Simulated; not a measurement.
A series of calculations on BNH5OF

## 1. Relaxation

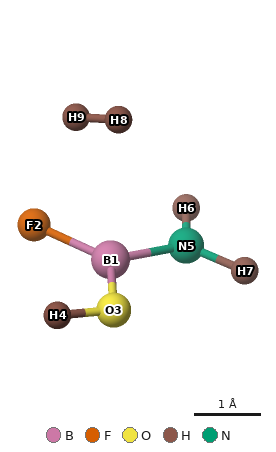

BNH5OF, before the relaxation. Style: ball-and-stick. Shown from a free direction.

The run was meant to prepare an end point of a later path (reaction) calculation, from a guessed geometry; whether the relaxed structure still is that end point isn't judged here.

Computed with an electronic-structure code, RKS BHLYP-D4/6-31G*.

The input:
```yaml
crystal:
  periodic: [false, false, false]
  atoms:
    - { symbol: B, position_ang: [-0.128932, -0.322343, -0.184311] }
    - { symbol: F, position_ang: [-0.052705, -0.656287, 1.103404] }
    - { symbol: O, position_ang: [1.013307, -0.190893, -0.908939] }
    - { symbol: H, position_ang: [1.793546, -0.361953, -0.384826] }
    - { symbol: "N", position_ang: [-1.37682, -0.135186, -0.780618] }
    - { symbol: H, position_ang: [-2.233383, -0.206088, -0.270664] }
    - { symbol: H, position_ang: [-1.475875, 0.114671, -1.743039] }
    - { symbol: H, position_ang: [-0.07769, 1.858453, 0.816836] }
    - { symbol: H, position_ang: [0.002352, 1.454026, 1.386457] }
basis:
  gaussian: { orbitals: "6-31G*" }
hamiltonian:
  xc: { name: BHLYP }
  dispersion: d4
relax:
  f_tol: 0.03
  max_steps: 50
```

Launched with:
```bash
dft run input.yaml --threads 1 --pin off --max-ram 2048MiB --backend cpu --events-out ev --progress --plain --runs-dir out
```

**Where does the relaxation end?**

The largest move after the best rigid fit is that of H8, 1.60 Å. By element the largest moves are H 1.60 Å, O 0.53 Å, F 0.51 Å, N 0.39 Å, B 0.29 Å. Some distances before and after: H8–H9 0.703 → 0.736 Å, B1–F2 1.332 → 1.343 Å. The energy falls by 0.183 eV in 20 accepted moves (23 points after the start). Largest force component: 1.1 eV/Å at the start, 0.029 eV/Å at the end. The line search rejected the trial steps at points 5, 7, 21 of the run, counted from 0. The forces were under the threshold at step 19 (counted from 0), but the run went on from there. Cost: 68 s on 1 thread of Arm Neoverse V1, with other jobs on the host, peak memory 0.16 GiB.

History of the run:

```csv
step,"E − E(0), eV","largest force component, eV/Å",note
0,0.0000,1.0897,
1,-0.1198,0.2063,
2,-0.1289,0.7625,
3,-0.1610,0.0912,
4,-0.1629,0.0369,
5,-0.1523,0.9091,rejected
6,-0.1654,0.0872,
7,-0.1645,0.4761,rejected
8,-0.1671,0.0590,
9,-0.1686,0.1100,
10,-0.1699,0.2559,
11,-0.1724,0.2552,
12,-0.1749,0.2373,
13,-0.1767,0.2611,
14,-0.1783,0.2402,
15,-0.1803,0.0387,
16,-0.1813,0.0778,
17,-0.1816,0.1531,
18,-0.1823,0.0585,
19,-0.1825,0.0169,
20,-0.1827,0.0175,
21,-0.1827,0.0881,rejected
22,-0.1829,0.0176,
23,-0.1829,0.0295,
```

Final geometry:

```xyz
9

B    -0.1581   -0.4169   -0.4610
F    -0.0435   -0.2122    0.8610
O     0.9616   -0.6308   -1.1983
H     1.7504   -0.6088   -0.6592
N    -1.4226   -0.4072   -1.0499
H    -2.2579   -0.2491   -0.5252
H    -1.5565   -0.5531   -2.0296
H     0.1164    2.6565    2.1869
H     0.0740    1.9760    1.9096
```

After the run, drawn alike:

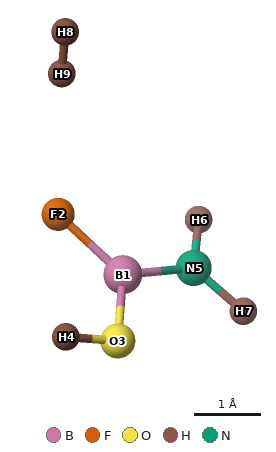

## 2. Relaxation

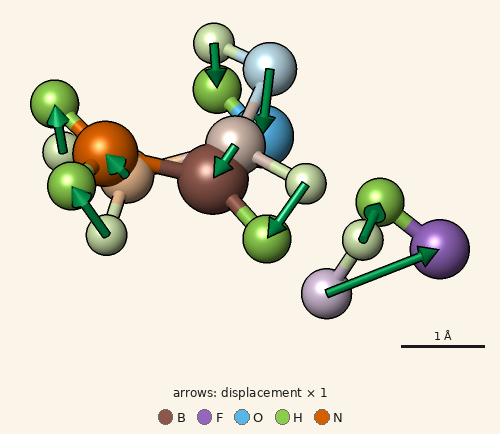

A relaxation of BNH5OF. The starting structure is drawn faded, the final one solid; green arrows show the displacements, at their true length. The two geometries are superimposed by the best rigid fit.

A ball-and-stick model, seen at a tilt.

The run was meant to prepare an end point of a later path (reaction) calculation, from a guessed geometry; whether the relaxed structure still is that end point isn't judged here.

Method: RKS BHLYP-D4/6-31G*. (no spin polarisation; force threshold 0.03 eV/Å; at most 50 steps)

Atoms of which element are displaced furthest, and by how much?

Answer. Fluorine: up to 1.50 Å, against 0.84 Å for hydrogen.

Describe the change and its energy.

Answer. The energy falls by 29.0 kJ/mol in 31 accepted moves (36 points after the start). The largest force component goes from 0.41 to 0.018 eV/Å. The line search rejected the trial steps at points 6, 17, 27, 29, 31 of the run, counted from 0. The forces were under the threshold at step 22 (counted from 0), but the run went on from there. The atom that moves furthest after the best rigid fit is the F atom (1.50 Å). Largest moves by element: F 1.50 Å, H 0.84 Å, O 0.84 Å, B 0.49 Å, N 0.43 Å. Some distances before and after: F–H 0.924 → 0.934 Å, B–O 1.367 → 1.376 Å, B–H 1.190 → 1.184 Å. Bond angles that change, for instance: O–B–N 125.1° → 122.8°.

## 3. Path

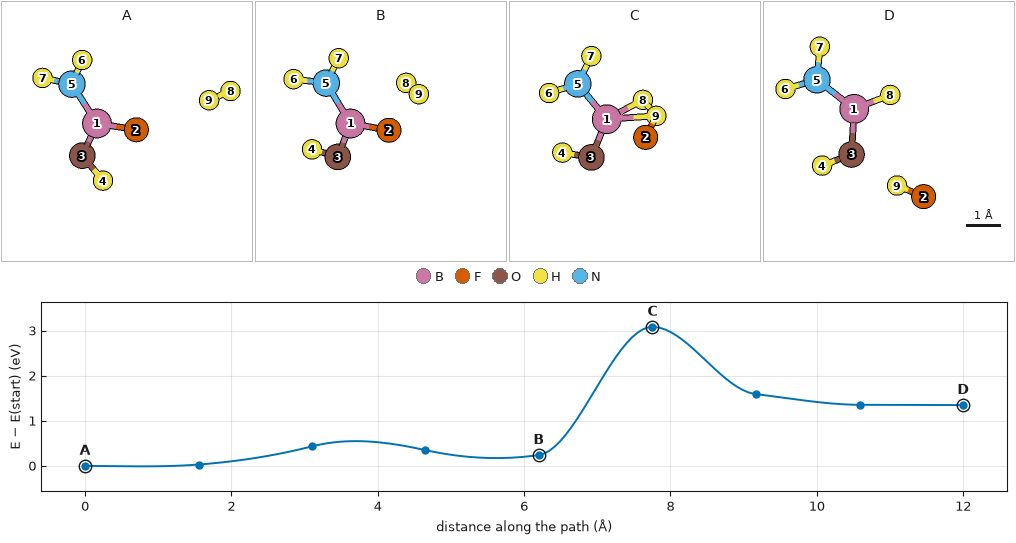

A nudged-elastic-band calculation for BNH5OF, made up at the start of BNH3OF and H₂. Images are numbered from 0 (start) to 8 (end). Frames A to D are images 0, 4, 5, 8. The picture is a ball-and-stick view, seen at a tilt.

Method: RKS BHLYP-D4/6-31G*. Run with 7 movable images; climbing image; force threshold 0.05 eV/Å; iteration limit 60; starting path through a guess of the saddle point.

### Describe the mechanism and the energy profile.

The highest point, image 5, lies 3.08 eV above the start and 1.73 eV above the end; the end is at +1.35 eV relative to the start. The profile has 2 maxima (images 2, 5) with a dip at image 4 (+0.24 eV), so the process runs in steps. The path has more than one stage, and so few images may leave a stage unresolved. Breaking: B1–F2 (1.34 → 1.67 at the top → 3.36 Å), H8–H9 (0.74 → 1.00 at the top → 2.68 Å). Forming: B1–H8 (4.07 → 1.35 at the top → 1.18 Å), F2–H9 (2.43 → 1.16 at the top → 0.93 Å). The band converged in 36 iterations. The largest component of the band force went from 22 to 0.049 eV/Å. The climbing image converged on the top of the path. Its vibrational analysis gives one imaginary mode (1377i cm⁻¹), as a transition state must have.

Limits of the set-up: the start holds two separate molecules, 2.4 Å apart at their closest, whose relative position is a soft coordinate.

The run took 10 min on 1 thread of Arm Neoverse V1, on a shared host, peak memory 0.13 GiB.
